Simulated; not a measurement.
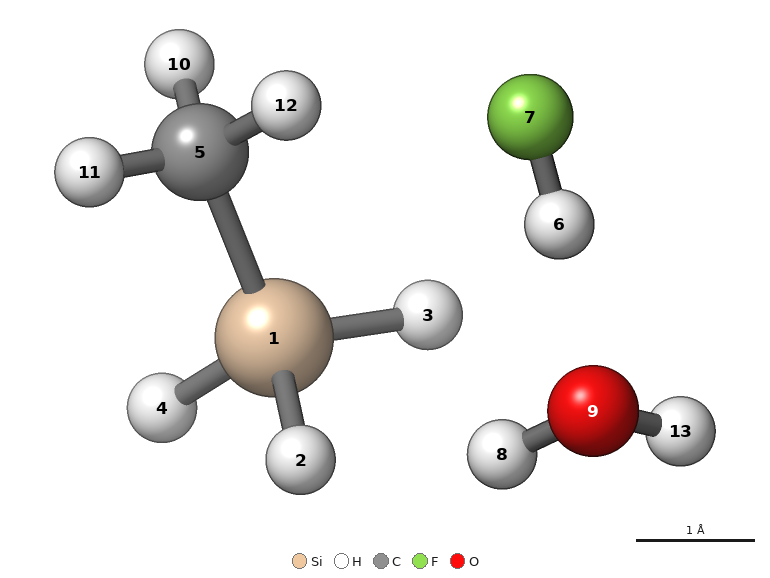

Numbered structure. The geometry was computed by an optimisation with PBE0-D4/def2-TZVP.

Which atoms are bonded, and how long are the bonds?

```json
{"bond": "Si1–H2", "length (Å)": "1.500"}
{"bond": "Si1–H3", "length (Å)": "1.489"}
{"bond": "Si1–H4", "length (Å)": "1.487"}
{"bond": "Si1–C5", "length (Å)": "1.861"}
{"bond": "C5–H10", "length (Å)": "1.092"}
{"bond": "C5–H11", "length (Å)": "1.092"}
{"bond": "C5–H12", "length (Å)": "1.092"}
{"bond": "H6–F7", "length (Å)": "0.948"}
{"bond": "H8–O9", "length (Å)": "0.966"}
{"bond": "O9–H13", "length (Å)": "0.961"}
```

A run of the PBE0-D4/def2-TZVP calculation behind this (13 atoms in its input) took 73 s on 8 threads of Arm Neoverse N1. The host was shared with other jobs. The program was a development build.
